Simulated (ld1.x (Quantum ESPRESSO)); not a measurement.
**A PAW potential for Yb, from input to tests**

Do these settings give a usable potential? It is generated, then checked for transferability, scattering, ghosts and hardness.

Method: ld1.x (Quantum ESPRESSO) 7.5, PBE, scalar-relativistic.

## Step 1: The design

Typed settings, in words:

| Property | Result |
| --- | --- |
| element | ytterbium (Yb, Z = 70) |
| type | PAW |
| frozen core | [Kr] 4d10 |
| valence charge | 24 |
| reference configuration | 4f14 5s2 5p6 5d0 6s0 6p0 (charge +2) |
| partial waves | 5s (bound): rcut 1.55, rcutus 1.60 bohr; 6s (bound, empty): rcut 1.55, rcutus 1.60 bohr; 5p (bound): rcut 2.00, rcutus 2.50 bohr; 6p (bound, empty): rcut 2.00, rcutus 2.50 bohr; 5d (bound, empty): rcut 1.65, rcutus 1.95 bohr; 5d channel at -0.05 Ry: rcut 1.65, rcutus 1.95 bohr; 4f (bound): rcut 0.95, rcutus 1.10 bohr; 4f channel at -0.05 Ry: rcut 0.95, rcutus 1.10 bohr |
| local potential | all-electron potential smoothed inside 1.50 bohr (lloc = -1) |
| core correction | not asked for |
| augmentation charge | BESSEL, radius 0.80 bohr |

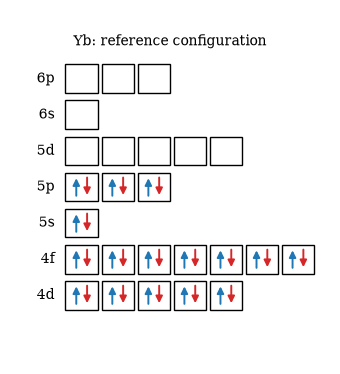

The outer shells as boxes. The arrows follow Hund's rule for the drawing; the calculation itself is spin-unpolarised.

The nodes and maxima of the atom's own shells, from an earlier all-electron run, set the scale for the radii.

All-electron outer shells of the reference configuration (PBE, scalar-relativistic, ld1.x):

```csv
shell,level (eV),outermost node (bohr),outermost maximum (bohr)
4p,-352.82,0.26,0.48
4d,-192.52,0.24,0.49
5s,-69.72,0.58,1.07
5p,-42.15,0.62,1.24
4f,-17.63,–,0.49
6s,-15.26,1.45,2.90
5d,-13.38,0.70,1.85
6p,-10.45,1.75,3.58
```

## Step 2: The generation run

Yb.in reads:

```
 &input
   title='Yb', zed=70., rel=1, dft='PBE', iswitch=3,
   config='[Xe] 4f14 5d0 6s0 6p0',
   nld=4, rlderiv=2.70, eminld=-7.0, emaxld=5.0, deld=0.02
 /
 &inputp
   pseudotype=3, lpaw=.true., tm=.true., lloc=-1, rcloc=1.50,
   nlcc=.false.,
   which_augfun='BESSEL', rmatch_augfun=0.80,
   file_pseudopw='Yb.UPF', file_wfcaegen='ae.wfc', file_wfcncgen='nc.wfc', file_beta='beta', file_chi='chi', file_wfcusgen='us.wfc'
 /
8
5S  1  0   2.00   0.00  1.55  1.60  0.0
6S  2  0   0.00   0.00  1.55  1.60  0.0
5P  2  1   6.00   0.00  2.00  2.50  0.0
6P  3  1   0.00   0.00  2.00  2.50  0.0
5D  3  2   0.00   0.00  1.65  1.95  0.0
5D  3  2   0.00  -0.05  1.65  1.95  0.0
4F  4  3  14.00   0.00  0.95  1.10  0.0
4F  4  3   0.00  -0.05  0.95  1.10  0.0
 &test
   configts(1)='4f14 5s2 5p6 5d0 6s0 6p0'
 /
```

Started as:

```bash
$ ld1.x < Yb.in > Yb.out
```

The output, Yb.out (without the banner and most projector matrices):

```text
     Program LD1 v.7.5
     --------------------------- All-electron run ----------------------------

     Yb
     scalar relativistic calculation

     atomic number is 70.00
     dft =PBE   lsd =0 sic =0 latt =0  beta=0.20 tr2=1.0E-14
     Exchange-correlation= PBE
                           (   1   4   3   4   0   0   0)
     mesh =1269 r(mesh) =  99.63413 a.u. xmin = -7.00 dx = 0.01250
     1 Ry =  13.60569312 eV, c = 137.03599908

     n l     nl                  e(Ry)          e(Ha)          e(eV)
     1 0     1S 1( 2.00)     -4502.5656     -2251.2828    -61260.5253
     2 0     2S 1( 2.00)      -763.7302      -381.8651    -10391.0783
     2 1     2P 1( 6.00)      -673.1642      -336.5821     -9158.8653
     3 0     3S 1( 2.00)      -172.9687       -86.4843     -2353.3584
     3 1     3P 1( 6.00)      -145.6731       -72.8365     -1981.9833
     4 0     4S 1( 2.00)       -34.8882       -17.4441      -474.6777
     4 1     4P 1( 6.00)       -25.9320       -12.9660      -352.8232
     3 2     3D 1(10.00)      -112.4673       -56.2336     -1530.1955
     5 0     5S 1( 2.00)        -5.1246        -2.5623       -69.7231
     5 1     5P 1( 6.00)        -3.0981        -1.5491       -42.1518
     4 2     4D 1(10.00)       -14.1502        -7.0751      -192.5235
     4 3     4F 1(14.00)        -1.2961        -0.6480       -17.6339
     5 2     5D 1( 0.00)        -0.9834        -0.4917       -13.3801
     6 0     6S 1( 0.00)        -1.1213        -0.5606       -15.2555
     6 1     6P 1( 0.00)        -0.7682        -0.3841       -10.4523

     final scf error:  2.8E-15 reached in  35 iterations

     Etot =  -28118.238054 Ry,  -14059.119027 Ha, -382568.118120 eV

     Ekin =   30646.788537 Ry,   15323.394269 Ha,  416970.800042 eV
     Encl =  -69148.372326 Ry,  -34574.186163 Ha, -940811.533821 eV
     Eh   =   10968.309603 Ry,    5484.154802 Ha,  149231.454542 eV
     Exc  =    -584.963869 Ry,    -292.481934 Ha,   -7958.838884 eV

     normalization and overlap integrals

     s(1S/1S) =  1.000000  <r> =   0.0197  <r2> =    0.0005  r(max) =   0.0123
     s(2S/2S) =  1.000000  <r> =   0.0833  <r2> =    0.0082  r(max) =   0.0708
     s(2P/2P) =  1.000000  <r> =   0.0741  <r2> =    0.0067  r(max) =   0.0572
     s(3S/3S) =  1.000000  <r> =   0.2167  <r2> =    0.0537  r(max) =   0.1997
     s(3P/3P) =  1.000000  <r> =   0.2162  <r2> =    0.0542  r(max) =   0.1972
     s(4S/4S) =  1.000000  <r> =   0.4879  <r2> =    0.2688  r(max) =   0.4557
     s(4P/4P) =  1.000000  <r> =   0.5183  <r2> =    0.3058  r(max) =   0.4790
     s(3D/3D) =  1.000000  <r> =   0.1961  <r2> =    0.0451  r(max) =   0.1595
     s(5S/5S) =  1.000000  <r> =   1.2073  <r2> =    1.6428  r(max) =   1.0661
     s(5P/5P) =  1.000000  <r> =   1.4402  <r2> =    2.3631  r(max) =   1.2386
     s(4D/4D) =  1.000000  <r> =   0.5602  <r2> =    0.3646  r(max) =   0.4912
     s(4F/4F) =  1.000000  <r> =   0.7802  <r2> =    0.8353  r(max) =   0.4851
     s(5D/5D) =  1.000000  <r> =   2.4237  <r2> =    6.9460  r(max) =   1.8478
     s(6S/6S) =  1.000000  <r> =   3.2266  <r2> =   11.6436  r(max) =   2.8980
     s(6P/6P) =  1.000000  <r> =   4.0229  <r2> =   18.1451  r(max) =   3.5841

     ------------------------ End of All-electron run ------------------------

     --------------------- Generating PAW atomic setup --------------------

      Generating local potential from pseudized AE potential:
      Matching radius rcloc =   1.5000

      Local pseudo, rcloc= 1.494 Estimated cut-off energy=    10.78 Ry

      Computing core charge for PAW:

       r > 0.60 : true rho core
       r < 0.60 : rho core = a sin(br)/r    a=  92.33  b=   4.15

      Integrated core pseudo-charge :  19.96
      Wfc-us  5S rcutus= 1.610  Estimated cut-off energy=    20.11 Ry
      Wfc-us  6S rcutus= 1.610  Estimated cut-off energy=    36.80 Ry
      Wfc-us  5P rcutus= 2.526  Estimated cut-off energy=    13.59 Ry
      Wfc-us  6P rcutus= 2.526  Estimated cut-off energy=    25.70 Ry
      Wfc-us  5D rcutus= 1.967  Estimated cut-off energy=    28.80 Ry
      Wfc-us  5D rcutus= 1.967  Estimated cut-off energy=    31.08 Ry
      Wfc-us  4F rcutus= 1.107  Estimated cut-off energy=   129.20 Ry
      Wfc-us  4F rcutus= 1.107  Estimated cut-off energy=   148.69 Ry

     Required augmentation: BESSEL   radius:    0.800000
     Suggested rho cutoff for augmentation: 235.76 Ry

     Estimated PAW energy =-1010.080147 Ryd

     The PAW screened D coefficients
    12.82696     4.59810     0.00000     0.00000     0.00000     0.00000
     0.00000     0.00000
     4.59810     1.67564     0.00000     0.00000     0.00000     0.00000
     0.00000     0.00000
     0.00000     0.00000    -0.34553     2.03959     0.00000     0.00000
     0.00000     0.00000
     0.00000     0.00000     2.03959     2.24941     0.00000     0.00000
     0.00000     0.00000
     0.00000     0.00000     0.00000     0.00000     0.29626     0.26759
     0.00000     0.00000
     0.00000     0.00000     0.00000     0.00000     0.26759     0.24663
     0.00000     0.00000
     0.00000     0.00000     0.00000     0.00000     0.00000     0.00000
    -5.38787    -2.83418
     0.00000     0.00000     0.00000     0.00000     0.00000     0.00000
    -2.83418    -1.48211

     The PAW descreened D coefficients (US)
    -7.80547    -2.62534     0.00000     0.00000     0.00000     0.00000
     0.00000     0.00000
    -2.62534    -0.92544     0.00000     0.00000     0.00000     0.00000
     0.00000     0.00000
     0.00000     0.00000    13.36303    -8.24954     0.00000     0.00000
     0.00000     0.00000
     0.00000     0.00000    -8.24954   -13.61680     0.00000     0.00000
     0.00000     0.00000
     0.00000     0.00000     0.00000     0.00000    -0.48780    -0.32015
     0.00000     0.00000
     0.00000     0.00000     0.00000     0.00000    -0.32015    -0.17869
     0.00000     0.00000
     0.00000     0.00000     0.00000     0.00000     0.00000     0.00000
     9.38568     5.90869
     0.00000     0.00000     0.00000     0.00000     0.00000     0.00000
     5.90869     3.72291

     ------------------- End of pseudopotential generation -------------------

     [... the all-electron block is printed once more ...]


     Computing logarithmic derivative in   2.70547
     Computing logarithmic derivative in   2.70547
     Computing the partial wave expansion
     R is outside the sphere for l=    0 j= 0.00
     R is outside the sphere for l=    0 j= 0.00
     R is outside the sphere for l=    1 j= 0.00
     R is outside the sphere for l=    1 j= 0.00
     R is outside the sphere for l=    2 j= 0.00
     R is outside the sphere for l=    2 j= 0.00
     R is outside the sphere for l=    3 j= 0.00
     R is outside the sphere for l=    3 j= 0.00

     ---------------------- Testing the pseudopotential ----------------------

     Yb
     scalar relativistic calculation

     atomic number is 70.00   valence charge is 24.00
     dft = SLA  PW   PBX  PBC   lsd =0 sic =0 latt =0  beta=0.20 tr2=1.0E-14
     mesh =1269 r(mesh) =  99.63413 xmin = -7.00 dx = 0.01250

     n l     nl             e AE (Ry)        e PS (Ry)    De AE-PS (Ry)
     4 3     4F   1(14.00)       -1.29606       -1.29617        0.00010
     1 0     5S   1( 2.00)       -5.12455       -5.12458        0.00003
     2 1     5P   1( 6.00)       -3.09810       -3.09816        0.00005
     3 2     5D   1( 0.00)       -0.98342       -0.98344        0.00002
     2 0     6S   1( 0.00)       -1.12126       -1.12127        0.00001
     3 1     6P   1( 0.00)       -0.76823       -0.76829        0.00006

     eps = 7.6E-16  iter = 33

     Etot =  -28118.238054 Ry,  -14059.119027 Ha, -382568.118120 eV
     Etotps = -1010.080154 Ry,    -505.040077 Ha,  -13742.840599 eV

     Ekin =     891.287786 Ry,     445.643893 Ha,   12126.588104 eV
     Encl =   -1771.389331 Ry,    -885.694665 Ha,  -24100.979635 eV
     Ehrt =     454.984991 Ry,     227.492496 Ha,    6190.386169 eV
     Ecxc =    -584.963601 Ry,    -292.481800 Ha,   -7958.835237 eV

     ---------------------- End of pseudopotential test ----------------------
```

Wall time 3 s (1 thread of Neoverse-N1, shared host). (Generation and the later configuration tests together.)

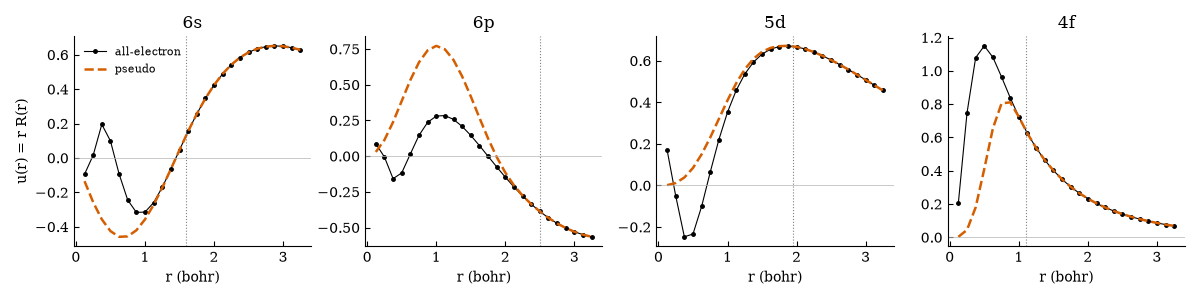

Bound waves of the atom and their pseudo partners (6s, 6p, 5d, 4f), with the matching radii dotted. The curves join 26 sampled radii, too few to resolve the innermost nodes.

## Step 3: Configuration tests

Yb.test.in reads:

```
 &input
   title='Yb', zed=70., rel=1, dft='PBE', iswitch=2,
   config='[Xe] 4f14 5d0 6s0 6p0'
 /
 &test
   file_pseudo='Yb.UPF', nconf=8,
   configts(1)='4f14 5s2 5p6 5d0 6s0 6p0',
   configts(2)='4f14 5s2 5p6 5d0 6s2 6p0',
   configts(3)='4f14 5s2 5p6 5d0 6s1 6p0',
   configts(4)='4f13 5s2 5p6 5d0 6s0 6p0',
   configts(5)='4f14 5s2 5p6 5d0 6s1 6p1',
   configts(6)='4f13 5s2 5p6 5d1 6s1 6p0',
   configts(7)='4f14 5s2 5p6 5d0 6s0 6p1',
   configts(8)='4f14 5s2 5p6 5d0.5 6s1.5 6p0'
 /
```

Started as:

```bash
$ ld1.x < Yb.test.in > Yb.test.out
```

Yb.test.out, the pseudopotential blocks:

```text
     ---------------------- Testing the pseudopotential ----------------------

     Yb
     scalar relativistic calculation

     atomic number is 70.00   valence charge is 24.00
     dft =SLA  PW   PBX  PBC   lsd =0 sic =0 latt =0  beta=0.20 tr2=1.0E-14
     mesh =1269 r(mesh) =  99.63413 xmin = -7.00 dx = 0.01250

     n l     nl             e AE (Ry)        e PS (Ry)    De AE-PS (Ry)
     4 3     4F   1(14.00)       -1.29606       -1.29617        0.00010
     1 0     5S   1( 2.00)       -5.12455       -5.12458        0.00003
     2 1     5P   1( 6.00)       -3.09810       -3.09816        0.00005
     3 2     5D   1( 0.00)       -0.98342       -0.98344        0.00002
     2 0     6S   1( 0.00)       -1.12126       -1.12127        0.00001
     3 1     6P   1( 0.00)       -0.76823       -0.76829        0.00006

     eps = 7.4E-16  iter = 31

     Etot =  -28118.238053 Ry,  -14059.119027 Ha, -382568.118113 eV
     Etotps = -1010.080154 Ry,    -505.040077 Ha,  -13742.840605 eV

     Ekin =     891.287792 Ry,     445.643896 Ha,   12126.588180 eV
     Encl =   -1771.389338 Ry,    -885.694669 Ha,  -24100.979731 eV
     Ehrt =     454.984993 Ry,     227.492496 Ha,    6190.386185 eV
     Ecxc =    -584.963601 Ry,    -292.481800 Ha,   -7958.835239 eV

     ---------------------- End of pseudopotential test ----------------------
```

7 tests gave no usable energy difference (4f14 5s2 5p6 5d0 6s2 6p0; 4f14 5s2 5p6 5d0 6s1 6p0; 4f13 5s2 5p6 5d0 6s0 6p0; 4f14 5s2 5p6 5d0 6s1 6p1; others); the test run stopped with "negative rho".

## Step 4: Scattering by logarithmic derivatives

Taken from the files of the generation run. The phase is arctan(r·u′/u) with u = r·R, unwrapped, with energies in Ry. A pole is an energy at which the radial function vanishes at the test radius. The pseudo phase is shifted by a multiple of π to meet the all-electron one at the reference energy. Levels narrower than the energy grid can be missing from the poles. Left out: p, where the overlap operator is not positive , so their phases aren't trusted. The last column is the largest difference on the grid between −1 and +1 Ry.

```tsv
channel	radius (bohr)	reference (Ry)	poles AE	poles PS	window around the reference with phases within 0.05 rad (Ry)	largest difference near zero (rad)
s	2.71	-1.12	-5.08, 1.88	-5.08, 1.85	below 4.1	0.001
d	2.71	-0.98	-0.10	-0.10	the whole range	0.000
f	2.71	-1.30	-1.26, 3.16	-1.26, 3.16	the whole range	0.000
```

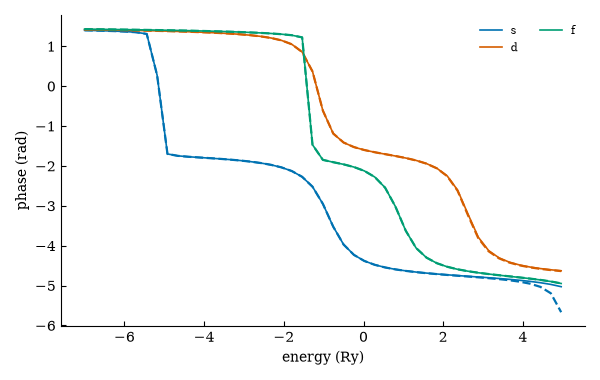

All-electron (solid) and pseudo (dashed) phases against energy.

## Step 5: Cutoff and ghost test in a Bessel basis

This step uses the generator's waves and projectors in a separate script. Basis: spherical Bessel functions vanishing at 20 bohr, q² up to the cutoff; potential fixed at the reference.

No cutoffs are read. The overlap operator is not positive in p (lowest eigenvalue -0.374), so the test is not defined there. The ghost test is not conclusive.

## Step 6: Outcome

```
                                                quantity                        value
                                                 cutoffs               not determined
                                            bound ghosts               not determined
                                     configuration tests  no usable energy difference
largest phase difference near zero energy, channels read                    0.001 rad
         lowest eigenvalue of the overlap (Bessel basis)                   -0.374 (p)
```

What this shows: The overlap operator is not positive definite in p, so a plane-wave run would break down once the basis is large enough. The test run broke off, so later configurations gave nothing; no test gave an energy difference. No cutoffs are read. Ghosts could not be judged. Near zero energy the phases of the channels with partial waves that could be evaluated agree within 0.001 rad.
